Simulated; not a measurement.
# Current across vacuum gaps: Li(100) / 3.5 Å vacuum / Li(100) and others, part 2 of 2

The current across several gaps between the same faces, first Li(100) / 3.5 Å vacuum / Li(100).

unnamed code; plane-wave DFT, PBEsol, PAW files; density and current solved under bias between two reservoirs (Landauer), atoms on ideal sites.

So far, I/V at the lowest positive bias, per cell (G₀): step 2 (the sweep at 3.5 Å) 0.675; step 3 (another cell, gap 4.5 A, plane to plane) 0.379.

## Step 4: Gap of 5.5 Å, plane to plane

The electrodes are moved to 5.5 Å; the physical settings stay.

The cell differs from the one that the last finished run ended in (c 64.130 → 65.130 Å).

input.yaml

```yaml
crystal:
  lattice:
    - [3.51, 0.0, 0.0]
    - [0.0, 3.51, 0.0]
    - [0.0, 0.0, 65.13]
  atoms:
    - { symbol: Li, position: [0.0, 0.0, 0.107477353] }
    - { symbol: Li, position: [0.5, 0.5, 0.1344234608] }
    - { symbol: Li, position: [0.0, 0.0, 0.1613695686] }
    - { symbol: Li, position: [0.5, 0.5, 0.1883156763] }
    - { symbol: Li, position: [0.0, 0.0, 0.2152617841] }
    - { symbol: Li, position: [0.5, 0.5, 0.2422078919] }
    - { symbol: Li, position: [0.0, 0.0, 0.2691539997] }
    - { symbol: Li, position: [0.5, 0.5, 0.2961001075] }
    - { symbol: Li, position: [0.0, 0.0, 0.3230462153] }
    - { symbol: Li, position: [0.5, 0.5, 0.349992323] }
    - { symbol: Li, position: [0.0, 0.0, 0.3769384308] }
    - { symbol: Li, position: [0.5, 0.5, 0.4038845386] }
    - { symbol: Li, position: [0.0, 0.0, 0.4308306464] }
    - { symbol: Li, position: [0.5, 0.5, 0.4577767542] }
    - { symbol: Li, position: [0.5, 0.5, 0.5422232458] }
    - { symbol: Li, position: [0.0, 0.0, 0.5691693536] }
    - { symbol: Li, position: [0.5, 0.5, 0.5961154614] }
    - { symbol: Li, position: [0.0, 0.0, 0.6230615692] }
    - { symbol: Li, position: [0.5, 0.5, 0.650007677] }
    - { symbol: Li, position: [0.0, 0.0, 0.6769537847] }
    - { symbol: Li, position: [0.5, 0.5, 0.7038998925] }
    - { symbol: Li, position: [0.0, 0.0, 0.7308460003] }
    - { symbol: Li, position: [0.5, 0.5, 0.7577921081] }
    - { symbol: Li, position: [0.0, 0.0, 0.7847382159] }
    - { symbol: Li, position: [0.5, 0.5, 0.8116843237] }
    - { symbol: Li, position: [0.0, 0.0, 0.8386304314] }
    - { symbol: Li, position: [0.5, 0.5, 0.8655765392] }
    - { symbol: Li, position: [0.0, 0.0, 0.892522647] }
kpoints:
  mp_grid: { grid: [6, 6, 1] }
hamiltonian:
  xc: pbesol
scf:
  occupations: { method: fermi_dirac, width: 0.1 }
  max_iter: 80
output:
  current_voltage:
    leads: [[6, 8], [20, 22]]
    bias: [0.25, 0.5, 1.0]
    kmesh: [12, 12]
    de: 0.036
    electrode_ends: [13, 14]
  write_potential: true
  write_density: true
  volumetric_format: npy
```

Launch:

```console
$ dft run input.yaml --threads 8 --pin off --max-ram 14336MiB --backend cpu --events-out ev --progress --plain --runs-dir out
```

Numbers of over 12 decimals in the logs are rounded to 6 here.

Output:

```text
[...]
Crystal: 28 atoms, lattice volume = 802.408 Å³
Basis set: ecut = 420 eV, 15621 PW (Γ)
Bands: 70, of which v1, the nominal top of the filled ones, is band 42 counted from 1 (41 counted from 0)
Symmetry: 16 space group operations
[...]
k-points: 10 of 36
[...]
k-point 9: bands = [... 38 lower, 0.6717, 0.6717, 1.0327, 1.0327, 1.0369, 1.0369, 1.4959, 1.4959, ... 24 higher]
--- Current–voltage curve ---
[...]
electrodes : end at 29.82 and 35.31 Å
  density    : 124 bands, filled at a thermal energy of 1.000e-1 eV; current at 300 K
[...]
+1     1.2628e-5           1.2756e-5            1.2628e-5      8.3182e-10     +0.917           2.12e-2           21.2   5
  At 0 V the conductance is 1.2797e-5 S, 1.0387e14 S/m².
[key lines of the parts left out:]
SCF converged after 7 iterations
Free energy (F): -5682.729696 eV
Fermi energy:    -0.073800 eV
```

It took 98 s on 8 threads of AMD EPYC 9R45, shared host; peak memory 4.7 GiB.

Numbers from this step:

| Quantity | Value |
| --- | --- |
| free energy | -5682.7297 eV |
| energy at zero smearing | -5682.4991 eV |
| Fermi energy | -0.07380 eV |
| conductance at 0 V | 1.04e14 S/m² |
| conductance at 0 V per cell | 0.1652 G₀ |
| current at 0.25 V | 3.21e-6 A |
| voltage drop at 0.25 V | 0.2306 V |
| current at 0.5 V | 6.45e-6 A |
| voltage drop at 0.5 V | 0.4608 V |
| current at 1 V | 1.26e-5 A |
| voltage drop at 1 V | 0.9172 V |
| I/V at the lowest positive bias, per cell | 0.1655 G₀ |

Cell area 12.320 Å². Current through one cell, I against bias:

```csv
bias (V),"current through one cell, I (μA)"
0.000,0
0.250,3.21
0.500,6.45
1.000,12.6
```

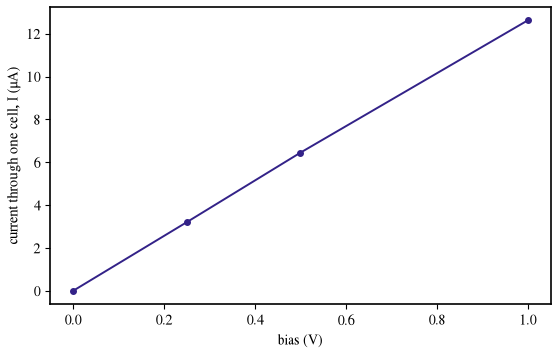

Current through one cell, I against bias.

I/V at 0.25 V is 0.1655 G0 per cell, against 0.3795 at 4.5 Å.

## Step 5: Gap of 6.5 Å, plane to plane

The electrodes are moved to 6.5 Å; the physical settings stay.

The cell differs from the one that the last finished run ended in (c 65.130 → 66.130 Å).

input.yaml

```yaml
crystal:
  lattice:
    - [3.51, 0.0, 0.0]
    - [0.0, 3.51, 0.0]
    - [0.0, 0.0, 66.13]
  atoms:
    - { symbol: Li, position: [0.0, 0.0, 0.1058521095] }
    - { symbol: Li, position: [0.5, 0.5, 0.1323907455] }
    - { symbol: Li, position: [0.0, 0.0, 0.1589293815] }
    - { symbol: Li, position: [0.5, 0.5, 0.1854680175] }
    - { symbol: Li, position: [0.0, 0.0, 0.2120066536] }
    - { symbol: Li, position: [0.5, 0.5, 0.2385452896] }
    - { symbol: Li, position: [0.0, 0.0, 0.2650839256] }
    - { symbol: Li, position: [0.5, 0.5, 0.2916225616] }
    - { symbol: Li, position: [0.0, 0.0, 0.3181611976] }
    - { symbol: Li, position: [0.5, 0.5, 0.3446998337] }
    - { symbol: Li, position: [0.0, 0.0, 0.3712384697] }
    - { symbol: Li, position: [0.5, 0.5, 0.3977771057] }
    - { symbol: Li, position: [0.0, 0.0, 0.4243157417] }
    - { symbol: Li, position: [0.5, 0.5, 0.4508543777] }
    - { symbol: Li, position: [0.5, 0.5, 0.5491456223] }
    - { symbol: Li, position: [0.0, 0.0, 0.5756842583] }
    - { symbol: Li, position: [0.5, 0.5, 0.6022228943] }
    - { symbol: Li, position: [0.0, 0.0, 0.6287615303] }
    - { symbol: Li, position: [0.5, 0.5, 0.6553001663] }
    - { symbol: Li, position: [0.0, 0.0, 0.6818388024] }
    - { symbol: Li, position: [0.5, 0.5, 0.7083774384] }
    - { symbol: Li, position: [0.0, 0.0, 0.7349160744] }
    - { symbol: Li, position: [0.5, 0.5, 0.7614547104] }
    - { symbol: Li, position: [0.0, 0.0, 0.7879933464] }
    - { symbol: Li, position: [0.5, 0.5, 0.8145319825] }
    - { symbol: Li, position: [0.0, 0.0, 0.8410706185] }
    - { symbol: Li, position: [0.5, 0.5, 0.8676092545] }
    - { symbol: Li, position: [0.0, 0.0, 0.8941478905] }
kpoints:
  mp_grid: { grid: [6, 6, 1] }
hamiltonian:
  xc: pbesol
scf:
  occupations: { method: fermi_dirac, width: 0.1 }
  max_iter: 80
output:
  current_voltage:
    leads: [[6, 8], [20, 22]]
    bias: [0.25, 0.5, 1.0]
    kmesh: [12, 12]
    de: 0.036
    electrode_ends: [13, 14]
  write_potential: true
  write_density: true
  volumetric_format: npy
```

Output:

```text
[...]
Crystal: 28 atoms, lattice volume = 814.728 Å³
Basis set: ecut = 420 eV, 15865 PW (Γ)
Bands: 70, of which v1, the nominal top of the filled ones, is band 42 counted from 1 (41 counted from 0)
Symmetry: 16 space group operations
[...]
k-points: 10 of 36
[...]
k-point 9: bands = [... 38 lower, 0.6315, 0.6315, 0.9946, 0.9946, 0.9958, 0.9958, 1.4583, 1.4583, ... 24 higher]
--- Current–voltage curve ---
[...]
electrodes : end at 29.81 and 36.32 Å
  density    : 125 bands, filled at a thermal energy of 1.000e-1 eV; current at 300 K
[...]
+0.5     1.8730e-6           1.8581e-6            1.8723e-6      1.3093e-10     +0.489           1.04e-2           21.1   3
[...]
At 0 V the conductance is 3.7023e-6 S, 3.0051e13 S/m².
[key lines of the parts left out:]
SCF converged after 6 iterations
Free energy (F): -5682.698449 eV
Fermi energy:    -0.112711 eV
```

Wall time 99 s (8 threads); peak memory 4.8 GiB; 10 min of CPU time.

This step gave:

```
free energy                               : -5682.6984 eV
energy at zero smearing                   : -5682.4674 eV
Fermi energy                              : -0.1127 eV
conductance at 0 V                        : 3.01e13 S/m²
conductance at 0 V per cell               : 0.04778 G₀
current at 0.25 V                         : 9.28e-7 A
voltage drop at 0.25 V                    : 0.2444 V
current at 0.5 V                          : 1.87e-6 A
voltage drop at 0.5 V                     : 0.4888 V
current at 1 V                            : 3.76e-6 A
voltage drop at 1 V                       : 0.9756 V
I/V at the lowest positive bias, per cell : 0.04790 G₀
```

Cell area 12.320 Å². Current through one cell, I against bias:

```csv
bias (V),"current through one cell, I (μA)"
0.000,0
0.250,0.928
0.500,1.87
1.000,3.76
```

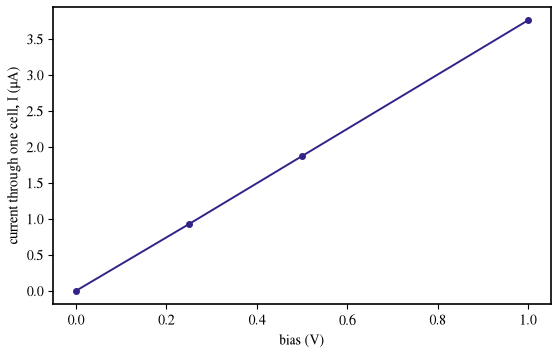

Current through one cell, I against bias.

I/V at 0.25 V is 0.04790 G0 per cell, against 0.1655 at 5.5 Å.

By hand for the two widest gaps: β = ln(0.165/0.0479) / (6.5 − 5.5) Å = 1.24 Å⁻¹, and ħ²β²/8m = 0.9525 eV Å² × β² = 1.46 eV.

## Step 6: Cost and result by level

Times are for 8 threads of AMD EPYC 9R45, shared host. Results by setting:

```csv
no.,"gap (A, plane to plane)","I/V at the lowest positive bias, per cell (G₀)",current at 0.25 V (A),current at 0.5 V (A),time,memory (GiB)
1,3.5,0.6746,1.31e-5,2.57e-5,95 s,4.8
2,4.5,0.3795,7.35e-6,1.46e-5,97 s,4.7
3,5.5,0.1655,3.21e-6,6.45e-6,98 s,4.7
4,6.5,0.04790,9.28e-7,1.87e-6,99 s,4.8
```

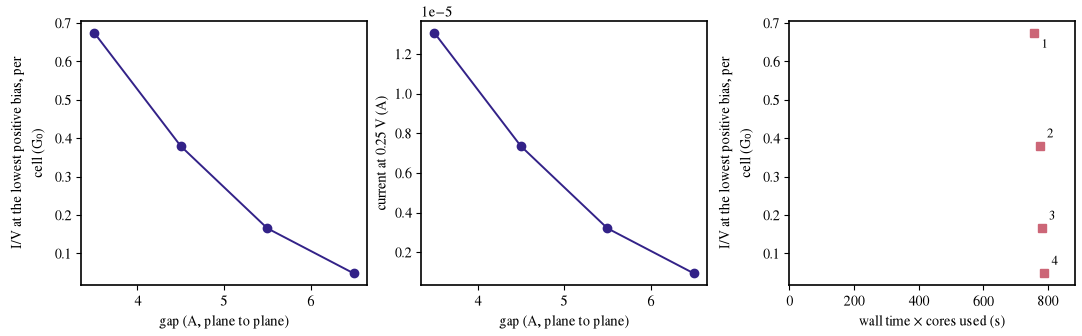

The series as plots; the last panel sets the first result against cost, with the runs numbered as in the table.

The runs together. Table of transmission per spin at 0 V, zone mean by energy, zero at the Fermi level:

```csv
energy (eV),3.5,4.5,5.5,6.5
-0.288,0.583,0.304,0.117,0.0294
-0.252,0.589,0.304,0.119,0.0305
-0.216,0.577,0.303,0.122,0.0320
-0.180,0.612,0.324,0.131,0.0347
-0.144,0.583,0.315,0.132,0.0361
-0.108,0.647,0.352,0.146,0.0399
-0.072,0.658,0.359,0.151,0.0422
-0.036,0.670,0.368,0.158,0.0448
0.000,0.674,0.373,0.163,0.0472
0.036,0.698,0.394,0.173,0.0507
0.072,0.669,0.389,0.176,0.0530
0.108,0.730,0.426,0.190,0.0574
0.144,0.735,0.427,0.195,0.0602
0.180,0.749,0.456,0.208,0.0644
0.216,0.731,0.452,0.213,0.0675
0.252,0.764,0.500,0.231,0.0729
0.288,0.765,0.516,0.244,0.0776
```

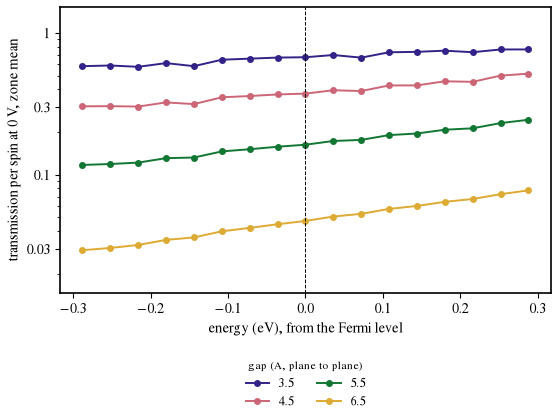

Transmission per spin at 0 V, zone mean, plotted against energy.

## Step 7: What came out

```
I/V at 0.25 V, gap 3.5 Å                      : 0.6746 G0 per cell
I/V at 0.25 V, gap 4.5 Å                      : 0.3795 G0 per cell
I/V at 0.25 V, gap 5.5 Å                      : 0.1655 G0 per cell
I/V at 0.25 V, gap 6.5 Å                      : 0.04790 G0 per cell
decay constant β over all gaps                : 0.876 Å⁻¹
decay constant β between the two widest gaps  : 1.24 Å⁻¹
apparent barrier ħ²β²/8m from the widest gaps : 1.46 eV
```

What this shows: Between the two widest gaps the current (at 0.25 V) falls by a factor of 3.5 per ångström (β = 1.2 Å⁻¹), an apparent barrier of 1.5 eV. The gaps are counted from plane to plane of nuclei. Over all gaps β is 0.88 Å⁻¹, lower, since the current saturates towards contact (0.67 G0 per cell at 3.5 Å). An apparent barrier under the work function is expected while the two surface potentials overlap. At 1 V the share of the bias that falls between the cuts in the two leads rises from 65 % at 3.5 Å to 97.6 % at 6.5 Å. On every other k-point the current at 4.5 Å differs by up to 1.4 % (at 0.5 V), a sign, though no proof, that the mesh serves.

[Logs are printed without paths, hosts, clocks, repeated set-up lines and the standing remarks that a program may print on its own settings, such as how far it seeks lower states.]

[Hosts, paths, dates, database ids (printed as entryN), source tags and the programs' standing remarks are cut or masked in the printed files.]
